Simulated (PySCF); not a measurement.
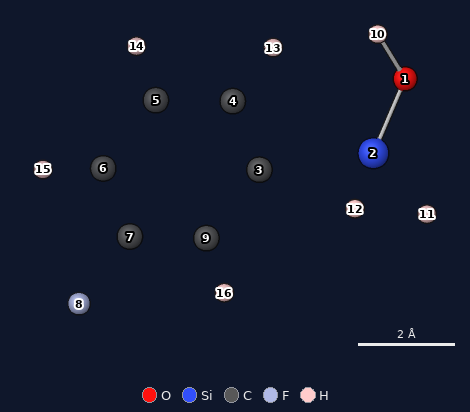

The structure (ball-and-stick view, seen at a tilt; atoms are numbered from 1 in the order of the input). Sticks are drawn by distance; a stretched bond gets none, so the picture shows separate pieces. Bond lengths as drawn: H–O 1.24 Å and O–Si 1.69 Å.

## NMR shielding calculation, with input and output: C6H7FOSi

C6H7FOSi, computed with GIAO PBE0/pcSseg-1 NMR shielding, non-relativistic, gas phase (PySCF 2.14.0).

Some settings of this run were made unusual or wrong on purpose. The geometry comes from this level: GFN2-xTB, altered. Figures and captions count atoms from 1; the log counts them from 0 in places.

## The program's output
```
final grid: 139592 points
cycle   1  E = -695.6497882635  dE = -1.090e+00  |g| = 9.899e-01  |ddm| = 3.240e+00
cycle   2  E = -693.3724915565  dE =  2.277e+00  |g| = 3.540e+00  |ddm| = 2.625e+00
cycle   3  E = -695.8082485443  dE = -2.436e+00  |g| = 5.368e-01  |ddm| = 2.199e+00
cycle   4  E = -695.8446504958  dE = -3.640e-02  |g| = 3.545e-01  |ddm| = 5.637e-01
cycle   5  E = -695.8677130065  dE = -2.306e-02  |g| = 1.195e-01  |ddm| = 2.690e-01
cycle   6  E = -695.8709276027  dE = -3.215e-03  |g| = 4.985e-02  |ddm| = 1.114e-01
cycle   7  E = -695.8715432906  dE = -6.157e-04  |g| = 2.179e-02  |ddm| = 5.213e-02
cycle   8  E = -695.8716526834  dE = -1.094e-04  |g| = 1.147e-02  |ddm| = 2.462e-02
cycle   9  E = -695.8716877294  dE = -3.505e-05  |g| = 3.293e-03  |ddm| = 1.067e-02
cycle  10  E = -695.8716911444  dE = -3.415e-06  |g| = 1.284e-03  |ddm| = 4.428e-03
cycle  11  E = -695.8716915491  dE = -4.047e-07  |g| = 7.268e-04  |ddm| = 1.633e-03
cycle  12  E = -695.8716917063  dE = -1.572e-07  |g| = 2.380e-04  |ddm| = 7.270e-04
cycle  13  E = -695.8716917206  dE = -1.430e-08  |g| = 1.444e-04  |ddm| = 3.328e-04
cycle  14  E = -695.8716917257  dE = -5.161e-09  |g| = 5.915e-05  |ddm| = 1.500e-04
cycle  15  E = -695.8716917266  dE = -8.636e-10  |g| = 2.341e-05  |ddm| = 5.793e-05
converged SCF energy = -695.8716917266

GIAO shielding tensors (ppm)
atom      isotropic    diamagn.    paramagn.     s11        s22        s33       span
  0 O      121.766     387.084    -265.318     88.996    110.679    165.624     76.628
  1 Si     305.959     874.403    -568.445    293.710    300.468    323.698     29.988
  2 C     -183.630     259.033    -442.663   -320.074   -211.788    -19.028    301.046
  3 C     -126.066     257.562    -383.627   -320.578    -97.523     39.904    360.482
  4 C     -118.076     255.298    -373.374   -302.724    -78.433     26.928    329.652
  5 C     -116.868     253.815    -370.683   -249.775   -124.661     23.831    273.606
  6 C     -183.028     257.497    -440.525   -333.955   -167.385    -47.744    286.211
  7 F     -163.421     469.597    -633.018   -409.731   -395.480    314.947    724.678
  8 C     -118.119     256.012    -374.131   -237.566   -141.593     24.802    262.367
  9 H       21.196      20.982       0.214     17.337     18.982     27.270      9.932
 10 H       19.822      21.104      -1.282     17.822     18.971     22.674      4.851
 11 H       19.936      21.560      -1.624     17.570     19.469     22.767      5.197
 12 H       17.121      26.089      -8.968     12.265     17.129     21.968      9.703
 13 H       16.776      21.907      -5.131     13.224     16.643     20.462      7.238
 14 H       16.815      20.039      -3.224     13.882     16.633     19.929      6.047
 15 H       16.801      23.775      -6.974     13.486     16.512     20.405      6.918
```

This output came from the following input.

## The input
```
{"job": {"kind": "nmr", "xc": "PBE0", "basis": "pcSseg-1", "pop": true, "scf": {"max_cycle": 81}}, "charge": 0, "multiplicity": 1}
O      4.162954     0.374559    -0.126040
Si     3.026800    -0.851513    -0.373168
C      0.447199    -0.323453    -0.132423
C      0.072566     1.447493    -0.138984
C     -1.609799     2.055577     0.052500
C     -2.972741     0.898628     0.254219
C     -2.598765    -0.859973     0.258375
F     -3.917018    -2.007685     0.458282
C     -0.926359    -1.481485     0.069733
H      4.243732     1.004621     0.938445
H      3.079127    -1.622633    -2.238601
H      3.008109    -2.589441     0.794481
H      1.121025     2.367799    -0.304239
H     -1.866232     3.436217     0.046168
H     -4.296574     1.335147     0.405629
H     -0.699862    -2.865708     0.082571
```

The first line tells a small driver script what to run in PySCF; the rest is the geometry in Å.

Launched with:
```bash
OMP_NUM_THREADS=1 python <driver script> task.json out
```

## Outcome

```csv
quantity,value
outcome,converged
total energy,−695.871692 hartree
HOMO,−6.52 eV
LUMO,−3.61 eV
dipole moment,6.81 D
"isotropic shielding, O",121.8 ppm
"isotropic shielding, Si",306.0 ppm
"isotropic shielding, C",−183.6 to −116.9 ppm
"isotropic shielding, F",−163.4 ppm
"isotropic shielding, H",16.8 to 21.2 ppm
hardware,"1 CPU thread, shared host"
wall time,35 s
peak memory,0.87 GiB
```

Some settings of this run were drawn to be unusual or wrong. It converged; results that depend on the unusual settings are not reference values.

Hardware: one thread of Arm Neoverse V1. The machine was shared with other jobs.
